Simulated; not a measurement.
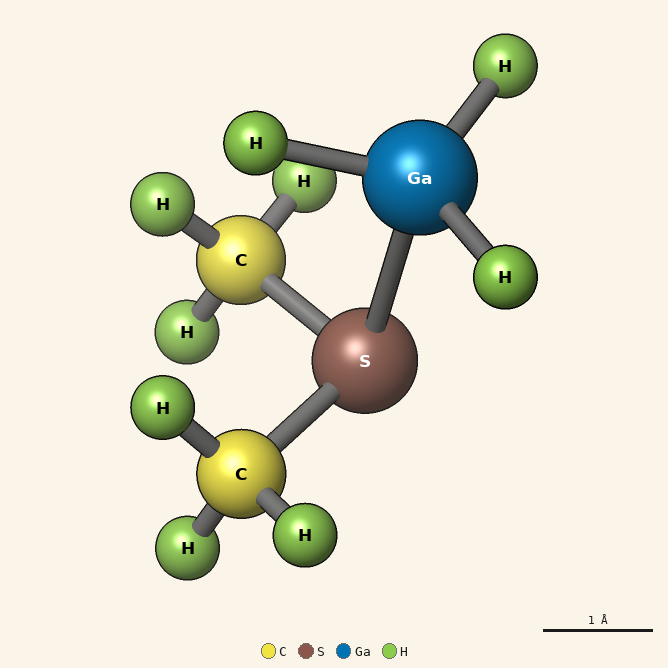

Starting geometry of the run.

The calculation was set up as follows.

```yaml
crystal:
  periodic: [false, false, false]
  atoms:
    - {symbol: C, position_ang: [-0.285543, 1.592045, -0.450092]}
    - {symbol: S, position_ang: [0.414259, -0.001747, -0.885329]}
    - {symbol: C, position_ang: [1.616160, -0.201128, 0.431853]}
    - {symbol: Ga, position_ang: [-1.384758, -1.505147, -0.067397]}
    - {symbol: H, position_ang: [0.471944, 2.370272, -0.545279]}
    - {symbol: H, position_ang: [-0.685533, 1.559166, 0.563979]}
    - {symbol: H, position_ang: [-1.096614, 1.785626, -1.151701]}
    - {symbol: H, position_ang: [1.119760, -0.145628, 1.401422]}
    - {symbol: H, position_ang: [2.391616, 0.560428, 0.346913]}
    - {symbol: H, position_ang: [2.061005, -1.188451, 0.310059]}
    - {symbol: H, position_ang: [-1.450900, -0.863631, 1.382727]}
    - {symbol: H, position_ang: [-2.513869, -1.111906, -1.096013]}
    - {symbol: H, position_ang: [-0.637126, -2.884599, -0.226442]}
basis:
  gaussian: {orbitals: "6-31G*"}
hamiltonian: {xc: {name: revPBE}, dispersion: d4}
md: {timestep: 0.5 fs, n_steps: 30, ensemble: nvt_nose_hoover, temperature: 300, initial_velocities: maxwell_boltzmann, seed: 133}
```

It was started with:

```sh
dft run in.yaml --threads 4 --pin off --events-out ev --progress --plain --max-ram 10444MiB
```

Output (its end):

```
mean field -65419.27963963 eV, -2404.1141839760 hartree, gradient 1.4e-5 eV, S^2 0.000000; 1 other end points of the search recorded, 0 dependent functions left out
the calculation of the forces begins
reference -65419.27970225 eV, -2404.1141862772 hartree; 34, 34 occupied and 68, 68 virtual orbitals, 1348 factors
md step    30: t =    15.00 fs  T =   205.1 K  F+E_penalty+E_count = -65420.15213099 eV  E_kin = 0.291653 eV  conserved = -65419.86256506 eV  (29 SCF iters, 3 dispersion substeps)
Total energy: -65420.15219360 eV, -2404.1462497431 hartree
Atom 0 at    -0.289710     1.636837    -0.421088 Å, force    -1.554613    -0.593991    -0.820513 eV/Å
Atom 1 at     0.440168     0.009559    -0.910647 Å, force    -0.165902     0.187760    -0.013262 eV/Å
Atom 2 at     1.636505    -0.200964     0.425606 Å, force     0.569521     0.218732     0.572049 eV/Å
Atom 3 at    -1.395225    -1.520219    -0.060234 Å, force    -0.603275     0.457458    -0.397875 eV/Å
Atom 4 at     0.437251     2.436665    -0.474616 Å, force     0.518269     0.379832    -0.244472 eV/Å
Atom 5 at    -0.714103     1.595590     0.604543 Å, force    -0.004736    -0.184218    -0.347266 eV/Å
Atom 6 at    -1.128089     1.790570    -1.200073 Å, force     1.029465     0.001523     1.155725 eV/Å
Atom 7 at     1.138807    -0.091164     1.400009 Å, force    -0.068135    -0.044350     0.058678 eV/Å
Atom 8 at     2.465036     0.519883     0.357574 Å, force    -0.094136     0.295997    -0.120255 eV/Å
Atom 9 at     2.116599    -1.182591     0.382915 Å, force    -0.231380    -0.407004    -0.193045 eV/Å
Atom 10 at    -1.654232    -0.732944     1.261288 Å, force     0.160432     0.162480     0.506982 eV/Å
Atom 11 at    -2.483721    -1.171257    -1.156853 Å, force    -0.055032     0.082029    -0.216754 eV/Å
Atom 12 at    -0.810087    -2.936211    -0.150481 Å, force     0.499522    -0.556246     0.060008 eV/Å
Dipole moment:     0.711285     0.688938     0.125992 e Å
```

Self-consistency was reached.

Timing: a run of the calculation behind this (13 atoms in its input) took 45 s of wall time on 4 threads of Arm Neoverse V1. The host was shared, so the time is rough. The program was a development build.
